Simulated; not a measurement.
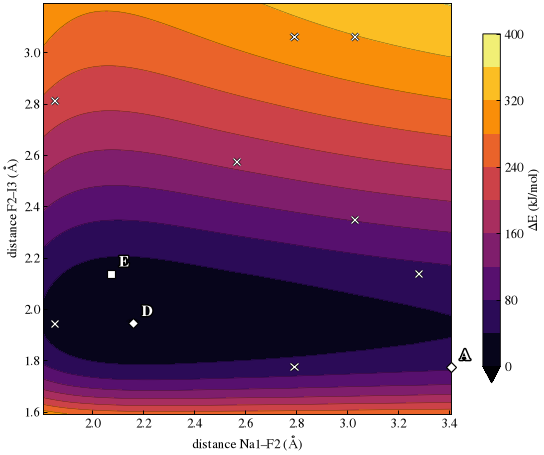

The system Na⁺ + FI. The first coordinate is: distance Na1–F2; the second: distance F2–I3. Nothing is relaxed (the angle Na1–F2–I3 is fixed at 160 degrees). The grid has 17 × 17 points. At 8 points there is no value. Energies are in kJ/mol, from the lowest grid point. The reference is spin-restricted, so regions where a bond is pulled apart into radicals lie too high. Computed with RKS PBE0-D4/def2-TZVPD.

Drawn: filled contours, crosses at grid points without a value, lettered points. Between grid points the surface is interpolated.

Q: Is D the lowest point of the computed grid?

A: Yes. D, at distance Na1–F2 = 2.161 Å, distance F2–I3 = 1.945 Å, has the lowest energy of the grid.

Q: What kind of point is each of D, E: minimum, saddle, maximum or slope?

A: D: minimum; E: on a slope. (In these two coordinates alone; a stationary point may lie a little off the grid point.)

Q: Rank the lettered points by energy, lowest first.

A: D (0 kJ/mol), E (24 kJ/mol), A (73 kJ/mol).

The run behind this (3 atoms in its input) took 39 min on one thread of Arm Neoverse V2. The command was `dft run input.yaml --threads 1 --pin off --max-ram 2560MiB --backend cpu --events-out ev --progress --plain --runs-dir out`. The host was shared with other jobs. The program was a development build.
